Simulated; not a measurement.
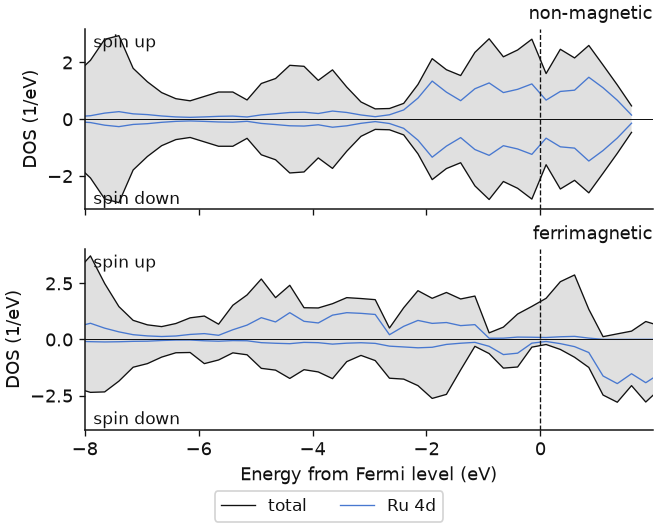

Spin-resolved densities of states of FeRuO3, space group P1, 5 atoms in the cell, a cell with substituted atoms, in two magnetic states on the same cell (spin down negative; each from its own Fermi level; a run without spin polarisation is drawn as two equal halves). Computed with an electronic-structure code: DFT with PBE, PAW plane waves, Ueff = 1.9 eV on Fe d; Ueff = 3.1 eV on Ru d, spin-polarised, 5×5×5 k mesh, 420 eV cutoff, cold smearing of 0.23 eV.

**How does the magnetic order change the electronic structure?**

Non-magnetic: metal; ferrimagnetic: net moment 1.9 μB, local moments 4.9 μB in all, metal.

**Which of these states is lowest in energy?**

The ferrimagnetic one; the non-magnetic state lies 326 meV an atom higher. Other orders weren't compared here.

The structure was built from a prototype or by substitution, so it need not be a known phase. The atoms aren't at rest in this cell (largest force 6.4 eV/Å), so the relaxed material can differ.

Timing: of two timed runs behind this (inputs of 5 atoms), the shorter took 44 s of wall time and the longer 59 s, on one thread (processor not recorded). The program was a development build.
